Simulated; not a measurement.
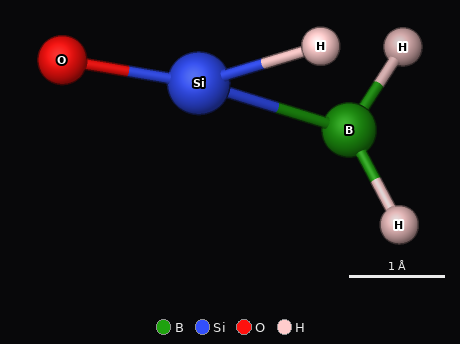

*The structure as given in the input (ball-and-stick view, seen at a tilt).*

Bond lengths as drawn: B–H 1.19 Å, B–Si 1.90 Å, H–Si 1.58 Å and O–Si 1.52 Å.

# Molecular dynamics, with input and output: BSiH₃O (part 1 of 5)

BSiH₃O, computed with RKS B3LYP/def2-TZVP.

It belongs to a series of runs on one base structure; here: dynamics from the highest image of the converged band.

The program's output:
```
Engine: dft, aarch64-unknown-linux-gnu
Functional definition: B3LYP
  parameter a0 = 0.2
  parameter ax = 0.72
  parameter ac = 0.81
  exchange = (1 - a0 - ax)*slater_x + ax*b88_x + a0*exact_x
  correlation = (1 - ac)*vwn_rpa_c + ac*lyp_c
713 factors; their error is unknown
mean field evaluation 1: about -10641.5595 eV, gradient 6.8e1 eV
mean field evaluation 2: about -10563.1169 eV, gradient 1.8e2 eV
mean field evaluation 4: about -10649.7151 eV, gradient 1.3e1 eV
mean field evaluation 8: about -10650.2173 eV, gradient 6.3e-2 eV
mean field evaluation 16: about -10650.2416 eV, gradient 6.7e-5 eV
mean field -10650.24163333 eV, -391.3891610317 hartree, gradient 6.7e-5 eV, S^2 0.000000; 0 other end points of the search recorded, 0 dependent functions left out
the calculation of the forces begins
reference -10650.24186877 eV, -391.3891696840 hartree; 15, 15 occupied and 102, 102 virtual orbitals, 713 factors
md step     0: t =     0.00 fs  T =   100.0 K  F+E_penalty+E_count = -10650.24163333 eV  E_kin = 0.051704 eV  conserved = -10650.18992933 eV  (27 SCF iters)
these checks for a lower state are left out or cut short: starts, cluster_reference, orbital_swaps, neighbouring_geometries, increment
713 factors; their error is unknown
mean field -10650.24072183 eV, -391.3891275347 hartree, gradient 1.6e-5 eV, S^2 0.000000; 0 other end points of the search recorded, 0 dependent functions left out
the calculation of the forces begins
reference -10650.24095724 eV, -391.3891361861 hartree; 15, 15 occupied and 102, 102 virtual orbitals, 713 factors
md step     1: t =     0.50 fs  T =    98.2 K  F+E_penalty+E_count = -10650.24072183 eV  E_kin = 0.050796 eV  conserved = -10650.18992567 eV  (33 SCF iters)
[... from here on the SCF iterations and repeated set-up lines of each step are left out, up to the last step ...]
md step     2: t =     1.00 fs  T =    93.2 K  F+E_penalty+E_count = -10650.23810659 eV  E_kin = 0.048200 eV  conserved = -10650.18990667 eV  (32 SCF iters)
md step     3: t =     1.50 fs  T =    85.5 K  F+E_penalty+E_count = -10650.23410481 eV  E_kin = 0.044230 eV  conserved = -10650.18987460 eV  (32 SCF iters)
md step     4: t =     2.00 fs  T =    76.2 K  F+E_penalty+E_count = -10650.22923757 eV  E_kin = 0.039403 eV  conserved = -10650.18983436 eV  (32 SCF iters)
md step     5: t =     2.50 fs  T =    66.5 K  F+E_penalty+E_count = -10650.22415213 eV  E_kin = 0.034360 eV  conserved = -10650.18979251 eV  (34 SCF iters)
md step     6: t =     3.00 fs  T =    57.6 K  F+E_penalty+E_count = -10650.21951724 eV  E_kin = 0.029761 eV  conserved = -10650.18975620 eV  (33 SCF iters)
md step     7: t =     3.50 fs  T =    50.6 K  F+E_penalty+E_count = -10650.21591083 eV  E_kin = 0.026179 eV  conserved = -10650.18973156 eV  (34 SCF iters)
md step     8: t =     4.00 fs  T =    46.4 K  F+E_penalty+E_count = -10650.21372404 eV  E_kin = 0.024002 eV  conserved = -10650.18972245 eV  (34 SCF iters)
md step     9: t =     4.50 fs  T =    45.2 K  F+E_penalty+E_count = -10650.21310186 eV  E_kin = 0.023372 eV  conserved = -10650.18972956 eV  (33 SCF iters)
md step    10: t =     5.00 fs  T =    46.8 K  F+E_penalty+E_count = -10650.21393290 eV  E_kin = 0.024182 eV  conserved = -10650.18975042 eV  (34 SCF iters)
md step    11: t =     5.50 fs  T =    50.5 K  F+E_penalty+E_count = -10650.21588816 eV  E_kin = 0.026108 eV  conserved = -10650.18978016 eV  (33 SCF iters)
md step    12: t =     6.00 fs  T =    55.5 K  F+E_penalty+E_count = -10650.21849714 eV  E_kin = 0.028684 eV  conserved = -10650.18981274 eV  (34 SCF iters)
md step    13: t =     6.50 fs  T =    60.7 K  F+E_penalty+E_count = -10650.22124195 eV  E_kin = 0.031400 eV  conserved = -10650.18984232 eV  (33 SCF iters)
md step    14: t =     7.00 fs  T =    65.3 K  F+E_penalty+E_count = -10650.22364794 eV  E_kin = 0.033783 eV  conserved = -10650.18986456 eV  (32 SCF iters)
md step    15: t =     7.50 fs  T =    68.6 K  F+E_penalty+E_count = -10650.22535249 eV  E_kin = 0.035475 eV  conserved = -10650.18987706 eV  (32 SCF iters)
md step    16: t =     8.00 fs  T =    70.1 K  F+E_penalty+E_count = -10650.22614270 eV  E_kin = 0.036263 eV  conserved = -10650.18987976 eV  (28 SCF iters)
md step    17: t =     8.50 fs  T =    69.8 K  F+E_penalty+E_count = -10650.22595908 eV  E_kin = 0.036085 eV  conserved = -10650.18987416 eV  (34 SCF iters)
md step    18: t =     9.00 fs  T =    67.7 K  F+E_penalty+E_count = -10650.22487268 eV  E_kin = 0.035010 eV  conserved = -10650.18986291 eV  (33 SCF iters)
md step    19: t =     9.50 fs  T =    64.2 K  F+E_penalty+E_count = -10650.22304502 eV  E_kin = 0.033196 eV  conserved = -10650.18984889 eV  (33 SCF iters)
md step    20: t =    10.00 fs  T =    59.7 K  F+E_penalty+E_count = -10650.22068335 eV  E_kin = 0.030849 eV  conserved = -10650.18983465 eV  (33 SCF iters)
md step    21: t =    10.50 fs  T =    54.5 K  F+E_penalty+E_count = -10650.21800167 eV  E_kin = 0.028180 eV  conserved = -10650.18982185 eV  (33 SCF iters)
md step    22: t =    11.00 fs  T =    49.1 K  F+E_penalty+E_count = -10650.21519479 eV  E_kin = 0.025384 eV  conserved = -10650.18981111 eV  (33 SCF iters)
md step    23: t =    11.50 fs  T =    43.8 K  F+E_penalty+E_count = -10650.21242855 eV  E_kin = 0.022626 eV  conserved = -10650.18980210 eV  (33 SCF iters)
md step    24: t =    12.00 fs  T =    38.8 K  F+E_penalty+E_count = -10650.20984466 eV  E_kin = 0.020051 eV  conserved = -10650.18979388 eV  (33 SCF iters)
md step    25: t =    12.50 fs  T =    34.4 K  F+E_penalty+E_count = -10650.20757459 eV  E_kin = 0.017789 eV  conserved = -10650.18978542 eV  (33 SCF iters)
md step    26: t =    13.00 fs  T =    30.9 K  F+E_penalty+E_count = -10650.20575454 eV  E_kin = 0.015978 eV  conserved = -10650.18977620 eV  (33 SCF iters)
md step    27: t =    13.50 fs  T =    28.6 K  F+E_penalty+E_count = -10650.20453242 eV  E_kin = 0.014766 eV  conserved = -10650.18976667 eV  (33 SCF iters)
md step    28: t =    14.00 fs  T =    27.7 K  F+E_penalty+E_count = -10650.20405994 eV  E_kin = 0.014302 eV  conserved = -10650.18975839 eV  (33 SCF iters)
md step    29: t =    14.50 fs  T =    28.5 K  F+E_penalty+E_count = -10650.20446716 eV  E_kin = 0.014713 eV  conserved = -10650.18975387 eV  (33 SCF iters)
md step    30: t =    15.00 fs  T =    31.1 K  F+E_penalty+E_count = -10650.20582346 eV  E_kin = 0.016068 eV  conserved = -10650.18975588 eV  (34 SCF iters)
md step    31: t =    15.50 fs  T =    35.4 K  F+E_penalty+E_count = -10650.20809469 eV  E_kin = 0.018328 eV  conserved = -10650.18976657 eV  (33 SCF iters)
md step    32: t =    16.00 fs  T =    41.2 K  F+E_penalty+E_count = -10650.21111082 eV  E_kin = 0.021324 eV  conserved = -10650.18978657 eV  (33 SCF iters)
md step    33: t =    16.50 fs  T =    47.9 K  F+E_penalty+E_count = -10650.21455740 eV  E_kin = 0.024743 eV  conserved = -10650.18981444 eV  (28 SCF iters)
md step    34: t =    17.00 fs  T =    54.5 K  F+E_penalty+E_count = -10650.21799961 eV  E_kin = 0.028153 eV  conserved = -10650.18984658 eV  (34 SCF iters)
md step    35: t =    17.50 fs  T =    60.1 K  F+E_penalty+E_count = -10650.22093900 eV  E_kin = 0.031061 eV  conserved = -10650.18987793 eV  (32 SCF iters)
md step    36: t =    18.00 fs  T =    63.8 K  F+E_penalty+E_count = -10650.22289377 eV  E_kin = 0.032991 eV  conserved = -10650.18990282 eV  (32 SCF iters)
md step    37: t =    18.50 fs  T =    64.9 K  F+E_penalty+E_count = -10650.22348712 eV  E_kin = 0.033571 eV  conserved = -10650.18991615 eV  (32 SCF iters)
md step    38: t =    19.00 fs  T =    63.1 K  F+E_penalty+E_count = -10650.22252589 eV  E_kin = 0.032611 eV  conserved = -10650.18991472 eV  (32 SCF iters)
md step    39: t =    19.50 fs  T =    58.3 K  F+E_penalty+E_count = -10650.22005163 eV  E_kin = 0.030154 eV  conserved = -10650.18989754 eV  (32 SCF iters)
md step    40: t =    20.00 fs  T =    51.2 K  F+E_penalty+E_count = -10650.21635393 eV  E_kin = 0.026487 eV  conserved = -10650.18986649 eV  (33 SCF iters)
md step    41: t =    20.50 fs  T =    42.8 K  F+E_penalty+E_count = -10650.21193953 eV  E_kin = 0.022114 eV  conserved = -10650.18982595 eV  (33 SCF iters)
md step    42: t =    21.00 fs  T =    34.2 K  F+E_penalty+E_count = -10650.20746076 eV  E_kin = 0.017678 eV  conserved = -10650.18978245 eV  (33 SCF iters)
md step    43: t =    21.50 fs  T =    26.8 K  F+E_penalty+E_count = -10650.20361235 eV  E_kin = 0.013869 eV  conserved = -10650.18974345 eV  (33 SCF iters)
md step    44: t =    22.00 fs  T =    21.9 K  F+E_penalty+E_count = -10650.20101424 eV  E_kin = 0.011298 eV  conserved = -10650.18971596 eV  (24 SCF iters)
md step    45: t =    22.50 fs  T =    20.1 K  F+E_penalty+E_count = -10650.20010186 eV  E_kin = 0.010397 eV  conserved = -10650.18970514 eV  (24 SCF iters)
md step    46: t =    23.00 fs  T =    21.9 K  F+E_penalty+E_count = -10650.20104617 eV  E_kin = 0.011333 eV  conserved = -10650.18971303 eV  (25 SCF iters)
md step    47: t =    23.50 fs  T =    27.0 K  F+E_penalty+E_count = -10650.20372188 eV  E_kin = 0.013984 eV  conserved = -10650.18973821 eV  (24 SCF iters)
md step    48: t =    24.00 fs  T =    34.7 K  F+E_penalty+E_count = -10650.20773107 eV  E_kin = 0.017955 eV  conserved = -10650.18977580 eV  (33 SCF iters)
md step    49: t =    24.50 fs  T =    43.8 K  F+E_penalty+E_count = -10650.21247912 eV  E_kin = 0.022660 eV  conserved = -10650.18981869 eV  (33 SCF iters)
md step    50: t =    25.00 fs  T =    53.0 K  F+E_penalty+E_count = -10650.21728558 eV  E_kin = 0.027426 eV  conserved = -10650.18985909 eV  (33 SCF iters)
md step    51: t =    25.50 fs  T =    61.1 K  F+E_penalty+E_count = -10650.22150570 eV  E_kin = 0.031615 eV  conserved = -10650.18989023 eV  (33 SCF iters)
md step    52: t =    26.00 fs  T =    67.2 K  F+E_penalty+E_count = -10650.22463647 eV  E_kin = 0.034729 eV  conserved = -10650.18990767 eV  (27 SCF iters)
md step    53: t =    26.50 fs  T =    70.5 K  F+E_penalty+E_count = -10650.22638620 eV  E_kin = 0.036476 eV  conserved = -10650.18991022 eV  (32 SCF iters)
md step    54: t =    27.00 fs  T =    71.2 K  F+E_penalty+E_count = -10650.22669561 eV  E_kin = 0.036796 eV  conserved = -10650.18989962 eV  (32 SCF iters)
md step    55: t =    27.50 fs  T =    69.3 K  F+E_penalty+E_count = -10650.22571214 eV  E_kin = 0.035832 eV  conserved = -10650.18987987 eV  (32 SCF iters)
md step    56: t =    28.00 fs  T =    65.5 K  F+E_penalty+E_count = -10650.22372893 eV  E_kin = 0.033873 eV  conserved = -10650.18985597 eV  (33 SCF iters)
md step    57: t =    28.50 fs  T =    60.5 K  F+E_penalty+E_count = -10650.22110764 eV  E_kin = 0.031275 eV  conserved = -10650.18983260 eV  (33 SCF iters)
md step    58: t =    29.00 fs  T =    54.9 K  F+E_penalty+E_count = -10650.21820606 eV  E_kin = 0.028393 eV  conserved = -10650.18981301 eV  (33 SCF iters)
md step    59: t =    29.50 fs  T =    49.4 K  F+E_penalty+E_count = -10650.21532681 eV  E_kin = 0.025528 eV  conserved = -10650.18979860 eV  (34 SCF iters)
md step    60: t =    30.00 fs  T =    44.3 K  F+E_penalty+E_count = -10650.21269471 eV  E_kin = 0.022906 eV  conserved = -10650.18978901 eV  (33 SCF iters)
md step    61: t =    30.50 fs  T =    40.0 K  F+E_penalty+E_count = -10650.21046085 eV  E_kin = 0.020678 eV  conserved = -10650.18978282 eV  (33 SCF iters)
md step    62: t =    31.00 fs  T =    36.6 K  F+E_penalty+E_count = -10650.20872389 eV  E_kin = 0.018946 eV  conserved = -10650.18977832 eV  (33 SCF iters)
md step    63: t =    31.50 fs  T =    34.4 K  F+E_penalty+E_count = -10650.20755545 eV  E_kin = 0.017781 eV  conserved = -10650.18977433 eV  (25 SCF iters)
md step    64: t =    32.00 fs  T =    33.4 K  F+E_penalty+E_count = -10650.20701827 eV  E_kin = 0.017248 eV  conserved = -10650.18977056 eV  (24 SCF iters)
md step    65: t =    32.50 fs  T =    33.7 K  F+E_penalty+E_count = -10650.20717031 eV  E_kin = 0.017403 eV  conserved = -10650.18976778 eV  (24 SCF iters)
md step    66: t =    33.00 fs  T =    35.4 K  F+E_penalty+E_count = -10650.20805340 eV  E_kin = 0.018286 eV  conserved = -10650.18976742 eV  (24 SCF iters)
md step    67: t =    33.50 fs  T =    38.5 K  F+E_penalty+E_count = -10650.20967091 eV  E_kin = 0.019900 eV  conserved = -10650.18977116 eV  (24 SCF iters)
md step    68: t =    34.00 fs  T =    42.9 K  F+E_penalty+E_count = -10650.21196162 eV  E_kin = 0.022181 eV  conserved = -10650.18978038 eV  (33 SCF iters)
md step    69: t =    34.50 fs  T =    48.3 K  F+E_penalty+E_count = -10650.21477865 eV  E_kin = 0.024983 eV  conserved = -10650.18979564 eV  (33 SCF iters)
md step    70: t =    35.00 fs  T =    54.3 K  F+E_penalty+E_count = -10650.21788123 eV  E_kin = 0.028065 eV  conserved = -10650.18981634 eV  (27 SCF iters)
md step    71: t =    35.50 fs  T =    60.2 K  F+E_penalty+E_count = -10650.22094504 eV  E_kin = 0.031105 eV  conserved = -10650.18984052 eV  (33 SCF iters)
md step    72: t =    36.00 fs  T =    65.2 K  F+E_penalty+E_count = -10650.22359345 eV  E_kin = 0.033728 eV  conserved = -10650.18986496 eV  (33 SCF iters)
md step    73: t =    36.50 fs  T =    68.8 K  F+E_penalty+E_count = -10650.22544800 eV  E_kin = 0.035562 eV  conserved = -10650.18988571 eV  (33 SCF iters)
md step    74: t =    37.00 fs  T =    70.2 K  F+E_penalty+E_count = -10650.22619146 eV  E_kin = 0.036293 eV  conserved = -10650.18989857 eV  (33 SCF iters)
md step    75: t =    37.50 fs  T =    69.1 K  F+E_penalty+E_count = -10650.22563338 eV  E_kin = 0.035733 eV  conserved = -10650.18989998 eV  (33 SCF iters)
md step    76: t =    38.00 fs  T =    65.5 K  F+E_penalty+E_count = -10650.22376474 eV  E_kin = 0.033877 eV  conserved = -10650.18988799 eV  (33 SCF iters)
md step    77: t =    38.50 fs  T =    59.8 K  F+E_penalty+E_count = -10650.22078700 eV  E_kin = 0.030924 eV  conserved = -10650.18986298 eV  (33 SCF iters)
md step    78: t =    39.00 fs  T =    52.8 K  F+E_penalty+E_count = -10650.21710428 eV  E_kin = 0.027276 eV  conserved = -10650.18982808 eV  (33 SCF iters)
md step    79: t =    39.50 fs  T =    45.4 K  F+E_penalty+E_count = -10650.21327351 eV  E_kin = 0.023485 eV  conserved = -10650.18978886 eV  (33 SCF iters)
md step    80: t =    40.00 fs  T =    39.0 K  F+E_penalty+E_count = -10650.20991690 eV  E_kin = 0.020165 eV  conserved = -10650.18975223 eV  (34 SCF iters)
md step    81: t =    40.50 fs  T =    34.6 K  F+E_penalty+E_count = -10650.20761283 eV  E_kin = 0.017888 eV  conserved = -10650.18972519 eV  (33 SCF iters)
md step    82: t =    41.00 fs  T =    33.0 K  F+E_penalty+E_count = -10650.20678722 eV  E_kin = 0.017074 eV  conserved = -10650.18971302 eV  (25 SCF iters)
md step    83: t =    41.50 fs  T =    34.6 K  F+E_penalty+E_count = -10650.20763160 eV  E_kin = 0.017914 eV  conserved = -10650.18971799 eV  (25 SCF iters)
md step    84: t =    42.00 fs  T =    39.3 K  F+E_penalty+E_count = -10650.21006756 eV  E_kin = 0.020329 eV  conserved = -10650.18973883 eV  (24 SCF iters)
md step    85: t =    42.50 fs  T =    46.4 K  F+E_penalty+E_count = -10650.21376579 eV  E_kin = 0.023995 eV  conserved = -10650.18977108 eV  (34 SCF iters)
md step    86: t =    43.00 fs  T =    54.9 K  F+E_penalty+E_count = -10650.21821445 eV  E_kin = 0.028406 eV  conserved = -10650.18980842 eV  (34 SCF iters)
md step    87: t =    43.50 fs  T =    63.8 K  F+E_penalty+E_count = -10650.22281837 eV  E_kin = 0.032974 eV  conserved = -10650.18984394 eV  (33 SCF iters)
md step    88: t =    44.00 fs  T =    71.8 K  F+E_penalty+E_count = -10650.22700656 eV  E_kin = 0.037135 eV  conserved = -10650.18987178 eV  (27 SCF iters)
md step    89: t =    44.50 fs  T =    78.2 K  F+E_penalty+E_count = -10650.23032436 eV  E_kin = 0.040436 eV  conserved = -10650.18988817 eV  (33 SCF iters)
md step    90: t =    45.00 fs  T =    82.4 K  F+E_penalty+E_count = -10650.23249450 eV  E_kin = 0.042603 eV  conserved = -10650.18989174 eV  (32 SCF iters)
md step    91: t =    45.50 fs  T =    84.2 K  F+E_penalty+E_count = -10650.23343978 eV  E_kin = 0.043556 eV  conserved = -10650.18988350 eV  (32 SCF iters)
md step    92: t =    46.00 fs  T =    83.9 K  F+E_penalty+E_count = -10650.23326936 eV  E_kin = 0.043403 eV  conserved = -10650.18986624 eV  (32 SCF iters)
md step    93: t =    46.50 fs  T =    82.0 K  F+E_penalty+E_count = -10650.23223702 eV  E_kin = 0.042393 eV  conserved = -10650.18984357 eV  (32 SCF iters)
md step    94: t =    47.00 fs  T =    79.0 K  F+E_penalty+E_count = -10650.23068413 eV  E_kin = 0.040865 eV  conserved = -10650.18981941 eV  (32 SCF iters)
md step    95: t =    47.50 fs  T =    75.8 K  F+E_penalty+E_count = -10650.22897910 eV  E_kin = 0.039182 eV  conserved = -10650.18979708 eV  (32 SCF iters)
md step    96: t =    48.00 fs  T =    72.9 K  F+E_penalty+E_count = -10650.22746499 eV  E_kin = 0.037686 eV  conserved = -10650.18977889 eV  (33 SCF iters)
md step    97: t =    48.50 fs  T =    70.9 K  F+E_penalty+E_count = -10650.22642274 eV  E_kin = 0.036657 eV  conserved = -10650.18976589 eV  (33 SCF iters)
md step    98: t =    49.00 fs  T =    70.2 K  F+E_penalty+E_count = -10650.22605396 eV  E_kin = 0.036296 eV  conserved = -10650.18975790 eV  (33 SCF iters)
md step    99: t =    49.50 fs  T =    71.0 K  F+E_penalty+E_count = -10650.22648335 eV  E_kin = 0.036730 eV  conserved = -10650.18975372 eV  (33 SCF iters)
md step   100: t =    50.00 fs  T =    73.5 K  F+E_penalty+E_count = -10650.22777672 eV  E_kin = 0.038025 eV  conserved = -10650.18975158 eV  (33 SCF iters)
md step   101: t =    50.50 fs  T =    77.8 K  F+E_penalty+E_count = -10650.22996821 eV  E_kin = 0.040219 eV  conserved = -10650.18974966 eV  (32 SCF iters)
md step   102: t =    51.00 fs  T =    83.8 K  F+E_penalty+E_count = -10650.23308799 eV  E_kin = 0.043341 eV  conserved = -10650.18974666 eV  (32 SCF iters)
md step   103: t =    51.50 fs  T =    91.8 K  F+E_penalty+E_count = -10650.23718228 eV  E_kin = 0.047440 eV  conserved = -10650.18974210 eV  (32 SCF iters)
md step   104: t =    52.00 fs  T =   101.7 K  F+E_penalty+E_count = -10650.24231969 eV  E_kin = 0.052583 eV  conserved = -10650.18973666 eV  (32 SCF iters)
md step   105: t =    52.50 fs  T =   113.8 K  F+E_penalty+E_count = -10650.24858152 eV  E_kin = 0.058850 eV  conserved = -10650.18973174 eV  (28 SCF iters)
md step   106: t =    53.00 fs  T =   128.3 K  F+E_penalty+E_count = -10650.25603962 eV  E_kin = 0.066311 eV  conserved = -10650.18972900 eV  (32 SCF iters)
md step   107: t =    53.50 fs  T =   145.1 K  F+E_penalty+E_count = -10650.26472988 eV  E_kin = 0.075000 eV  conserved = -10650.18973003 eV  (32 SCF iters)
md step   108: t =    54.00 fs  T =   164.2 K  F+E_penalty+E_count = -10650.27463031 eV  E_kin = 0.084895 eV  conserved = -10650.18973528 eV  (32 SCF iters)
md step   109: t =    54.50 fs  T =   185.5 K  F+E_penalty+E_count = -10650.28565463 eV  E_kin = 0.095911 eV  conserved = -10650.18974386 eV  (32 SCF iters)
md step   110: t =    55.00 fs  T =   208.7 K  F+E_penalty+E_count = -10650.29766624 eV  E_kin = 0.107912 eV  conserved = -10650.18975375 eV  (32 SCF iters)
md step   111: t =    55.50 fs  T =   233.5 K  F+E_penalty+E_count = -10650.31051139 eV  E_kin = 0.120749 eV  conserved = -10650.18976209 eV  (32 SCF iters)
md step   112: t =    56.00 fs  T =   259.7 K  F+E_penalty+E_count = -10650.32406554 eV  E_kin = 0.134300 eV  conserved = -10650.18976593 eV  (32 SCF iters)
md step   113: t =    56.50 fs  T =   287.2 K  F+E_penalty+E_count = -10650.33828140 eV  E_kin = 0.148518 eV  conserved = -10650.18976305 eV  (32 SCF iters)
md step   114: t =    57.00 fs  T =   316.2 K  F+E_penalty+E_count = -10650.35322624 eV  E_kin = 0.163474 eV  conserved = -10650.18975263 eV  (32 SCF iters)
md step   115: t =    57.50 fs  T =   346.9 K  F+E_penalty+E_count = -10650.36909768 eV  E_kin = 0.179362 eV  conserved = -10650.18973570 eV  (32 SCF iters)
md step   116: t =    58.00 fs  T =   380.0 K  F+E_penalty+E_count = -10650.38621147 eV  E_kin = 0.196496 eV  conserved = -10650.18971517 eV  (32 SCF iters)
md step   117: t =    58.50 fs  T =   416.3 K  F+E_penalty+E_count = -10650.40496048 eV  E_kin = 0.215265 eV  conserved = -10650.18969552 eV  (32 SCF iters)
md step   118: t =    59.00 fs  T =   456.6 K  F+E_penalty+E_count = -10650.42574951 eV  E_kin = 0.236067 eV  conserved = -10650.18968216 eV  (31 SCF iters)
md step   119: t =    59.50 fs  T =   501.4 K  F+E_penalty+E_count = -10650.44891579 eV  E_kin = 0.259235 eV  conserved = -10650.18968051 eV  (30 SCF iters)
```

Run time: the B3LYP/def2-TZVP dynamics run behind this (6 atoms in its input) took 4.6 min of wall time on 2 threads of Arm Neoverse V2, with a peak memory of 0.17 GiB. Command: `dft run input.yaml --threads 2 --pin off --max-ram 3072MiB --backend cpu --events-out ev --progress --plain --runs-dir out`. The host was shared with other jobs. The program was a development build.
